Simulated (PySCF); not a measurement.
C₈H₉NSi

Input

```
{"job": {"kind": "nmr", "xc": "PBE0", "basis": "pcSseg-1"}, "charge": 0, "multiplicity": 1}
N     -1.825786     1.856533    -0.576387
C     -1.266816     0.601616    -0.436714
C     -1.996250    -0.546912    -0.799845
C     -1.445299    -1.817259    -0.700145
C     -0.140295    -1.996239    -0.227400
C      0.601795    -0.877826     0.131198
C      0.054185     0.422160     0.024217
C      0.965421     1.510738     0.417867
C      2.201740     1.183871     0.855400
Si     2.352002    -0.678547     0.793128
H     -2.833206     1.881712    -0.663045
H     -1.468173     2.584542     0.026842
H     -3.019839    -0.426568    -1.166109
H     -2.045904    -2.682999    -0.990775
H      0.279462    -3.001859    -0.147445
H      0.640979     2.554774     0.334218
H      2.926215     1.944482     1.152496
H      2.570902    -1.330068     2.122429
H      3.412070    -1.177513    -0.137386
```

Launched as:

```sh
OMP_NUM_THREADS=1 python probes_run.py task.json out
```

Geometry: PBE0-D3(BJ)/def2-SVP.

Level of theory: PBE0/pcSseg-1, SCF density, gas phase, non-relativistic in PySCF 2.14.0.

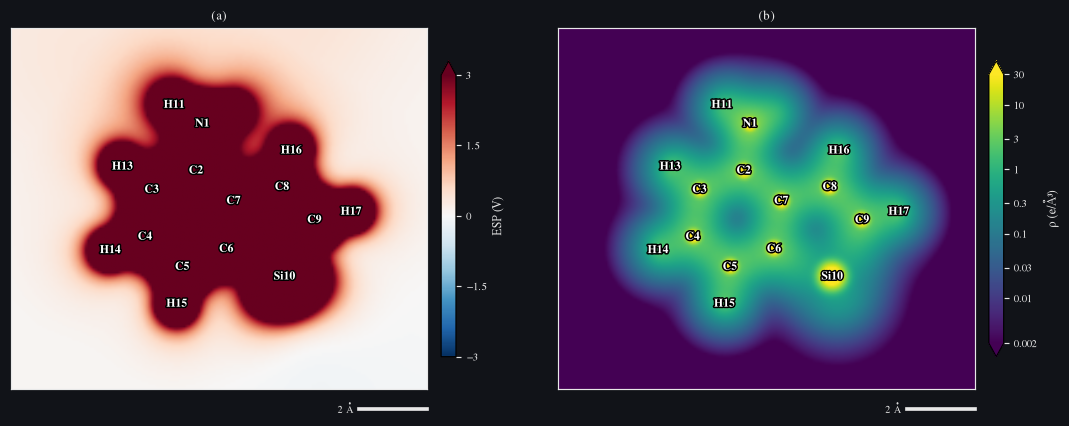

Figure 1. (a) molecular electrostatic potential; (b) electron density on the plane of atoms Si10, C9 and H17.

What do the fields say about this system?

The section cuts through N, C, Si and H sites.
C–C (1.35 Å): ρ at the midpoint is about 2.2 e/Å³.
C–N (1.38 Å): ρ is about 2.2 e/Å³ halfway.
C–Si (1.87 Å): the density is about 0.94 e/Å³ at the midpoint.
N–H (1.01 Å): ρ is about 2.9 e/Å³ halfway.
C–C (1.40 Å): the density is about 2 e/Å³ at the midpoint.
The potential has no marked negative region in this plane.

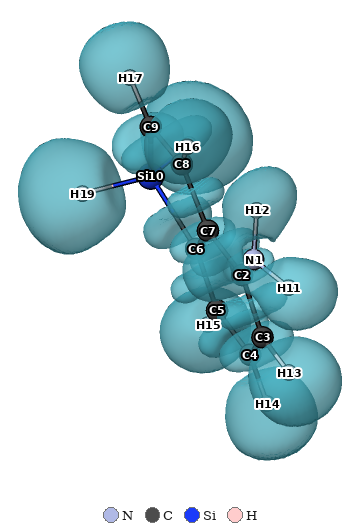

Figure 2. Isosurface of the ELF at 0.8 (cyan), seen at an oblique angle. Only the valence region is drawn (cores and ρ < 0.01 e/Å³ removed).

Describe the localisation domains.

The ELF exceeds this value in eight regions between bonded C–C atoms (shared pairs), two regions between bonded C–Si atoms (shared pairs), seven regions around hydrogen nuclei and one joined region spread over several atoms (H, N), in which their bonds and any lone pairs are merged. Profiles from the grid: C–C (1.35 Å): the ELF peaks at about 0.90 between the atoms: a covalent bond. C–N (1.38 Å): the ELF peaks at about 0.95 between the atoms: a covalent bond.

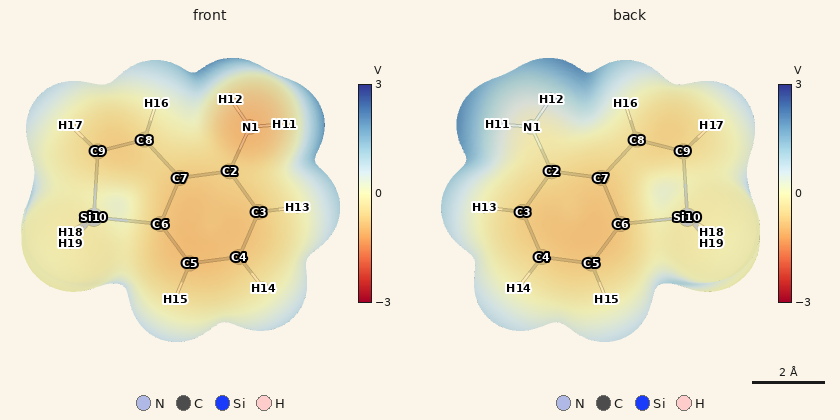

Figure 3. The molecular electrostatic potential painted on the density surface at 0.002 e/bohr³, seen from the front and from behind; red is negative and blue positive.

Where is the surface potential most negative and most positive?

The most negative region (about −1.1 V) lies over N1, the most positive (about +2.0 V) over H11 and H12. N1 is a likely acceptor of a hydrogen bond.

Time and hardware: the PBE0/pcSseg-1 NMR shielding run behind this (19 atoms in its input) needed 3.3 min of wall time on one thread of Intel Xeon at 2.5 GHz, with a peak memory of 1 GiB. The host was shared with other jobs.
